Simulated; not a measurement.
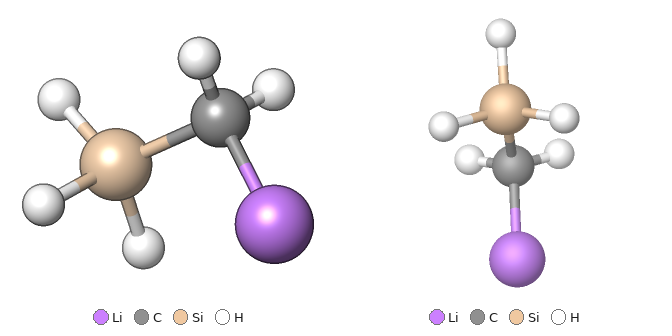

The same structure drawn twice, from different directions.

The geometry was computed by an optimisation with PBE0-D4/def2-TZVP. No frequency run is at hand to confirm it as a minimum.

Question: Count the atoms of each element.

Answer: CH₅LiSi, 8 atoms: 1 carbon, 5 hydrogen, 1 lithium and 1 silicon.

Question: Which point group does it belong to?

Answer: Cs.

Question: How many atoms are distinct by symmetry?

Answer: 6: 1 Li, 1 C, 1 Si, 2 H, 1 H, 2 H.

More results for the same structure follow; atom numbers are the same in all pictures, views and colours differ.

Shape

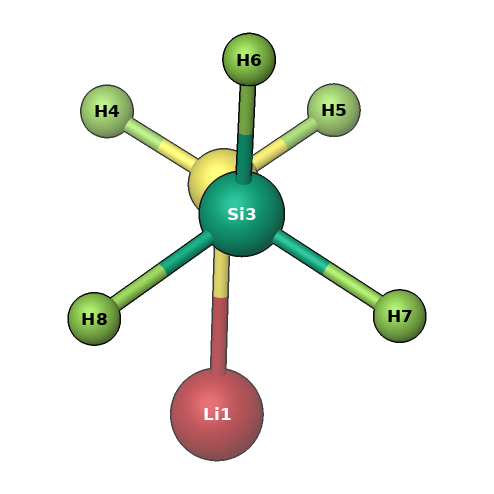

C2 lies behind Si3. The molecule seen nearly along the Si3–C2 bond, Si3 in front. Distant atoms are faded towards the background colour. No frequency run is at hand to confirm it as a minimum.

Question: What is the torsion angle H6–Si3–C2–Li1? The sign is positive where the front bond must turn clockwise to cover the back bond.

Answer: 180°, antiperiplanar (anti). The bonds about Si3–C2 are staggered.

Electronic properties

No frequency run is at hand to confirm it as a minimum. Properties computed with RKS PBE0-D4/def2-TZVPP.

What does the calculation give?

- HOMO energy (Kohn–Sham orbital): −5.53 eV
- LUMO energy (Kohn–Sham orbital): −1.21 eV
- HOMO–LUMO gap: 4.32 eV
- dispersion correction: −10.4 kJ/mol

Charges

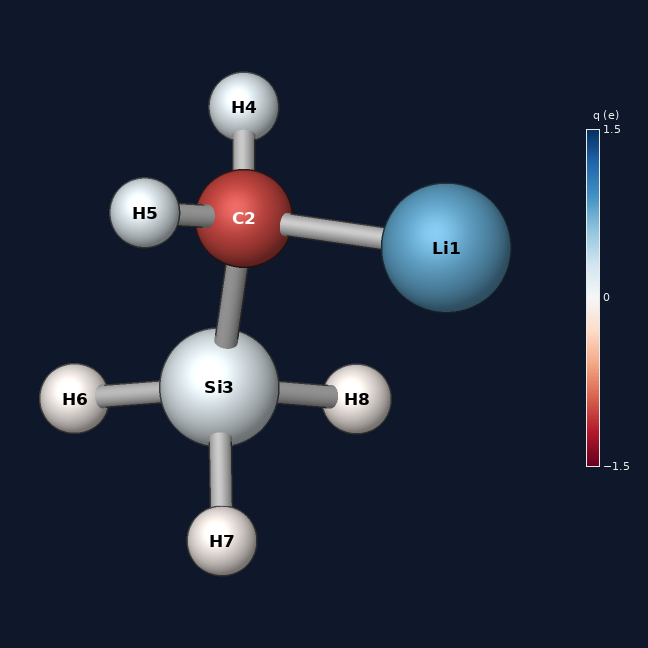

Atoms are coloured by their Mulliken charges. No frequency run is at hand to confirm it as a minimum. Level of theory: RKS PBE0-D4/def2-TZVP.

Question: Which atom carries the highest charge (most positive or least negative)?

Answer: Li1 (0.78 e).

Question: And the lowest?

Answer: C2 (−1.00 e).

Give the Mulliken charges atom by atom.

| atom | value (e) |
| --- | --- |
| Li1 | 0.78 |
| C2 | −1.00 |
| Si3 | 0.14 |
| H4 | 0.15 |
| H5 | 0.15 |
| H6 | −0.07 |
| H7 | −0.07 |
| H8 | −0.07 |

Dipole moment

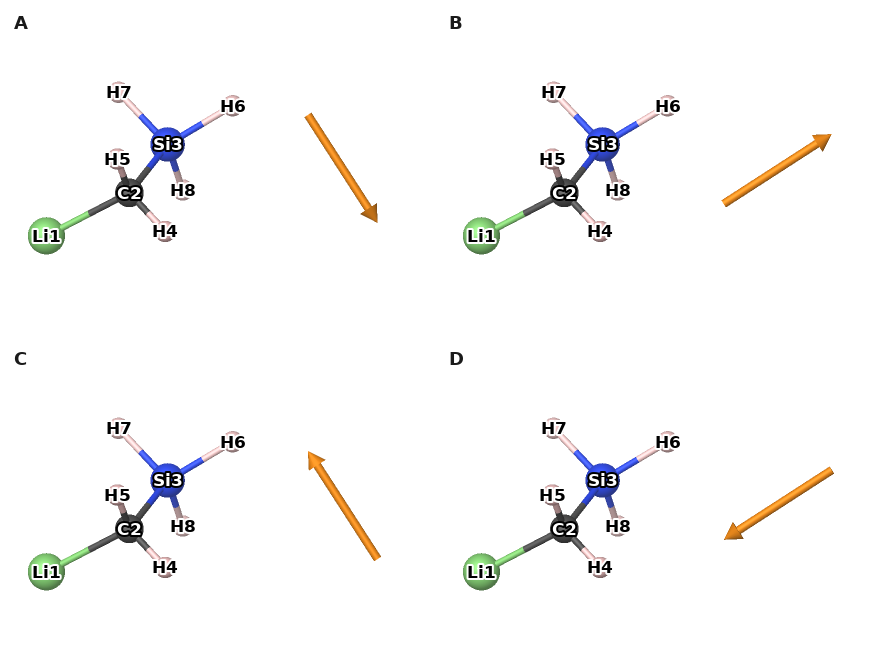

The same molecule four times, each with an arrow. No frequency run is at hand to confirm it as a minimum. Method: RKS PBE0-D4/def2-TZVP.

Question: Which arrow points along the dipole moment, from the negative to the positive end?

Answer: D. The dipole moment is 6.65 D; it points from the side of H6 to the side of Li1 (the outermost atoms at the two ends).

Mulliken values depend strongly on the basis set and can even reverse the polarity of a bond.

Wall time of the runs with 8 atoms in the input: PBE0-D4/def2-TZVPP, 7.5 s; PBE0-D4/def2-TZVP, 55 s. They ran on 2 threads of AMD EPYC 7571. Launch command: `dft run in.yaml --threads 2 --pin off --events-out ev --progress --plain --max-ram 4352MiB`. The times give a sense of scale, and aren't a controlled comparison. The hosts were shared, so the times are rough. The program was a development build.
